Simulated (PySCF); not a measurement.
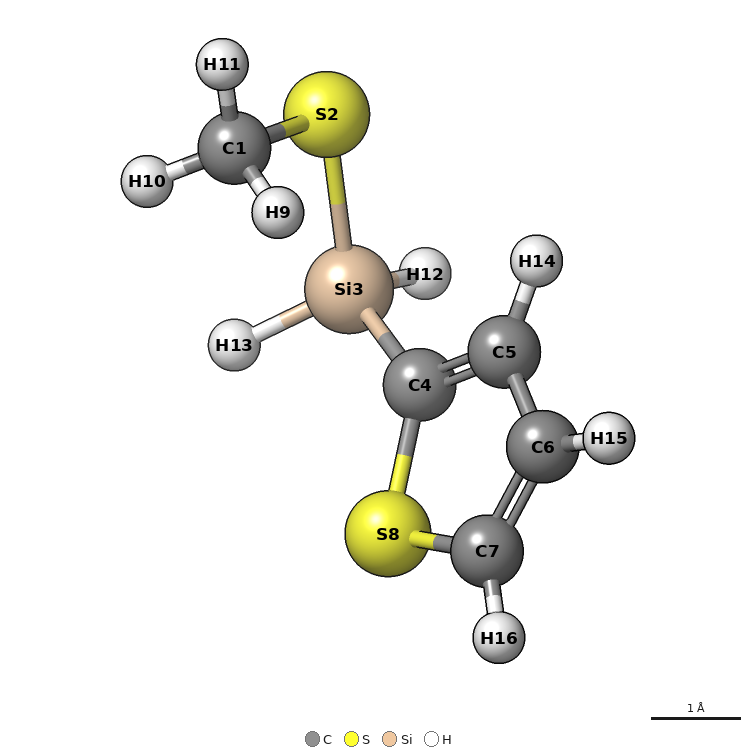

The atoms are numbered. The geometry was computed by an optimisation with PBE0-D3(BJ)/def2-SVP. No frequency run is at hand to confirm it as a minimum.

Estimate the angles C1–S2–Si3, S2–C1–H9, S2–C1–H10, Si3–C4–C5, Si3–C4–S8, C4–Si3–H13, C4–C5–C6, C4–S8–C7, C5–C6–C7, C6–C7–S8, C6–C7–H16, S8–C7–H16.

```tsv
angle	degrees
C1–S2–Si3	99.7
S2–C1–H9	111.0
S2–C1–H10	111.2
Si3–C4–C5	127.2
Si3–C4–S8	122.7
C4–Si3–H13	108.1
C4–C5–C6	113.4
C4–S8–C7	92.7
C5–C6–C7	112.3
C6–C7–S8	111.5
C6–C7–H16	128.0
S8–C7–H16	120.4
```

Timing: the PBE0-D3(BJ)/def2-SVP geometry optimisation behind this (16 atoms in its input) needed 68 s of wall time on one thread (processor not recorded).
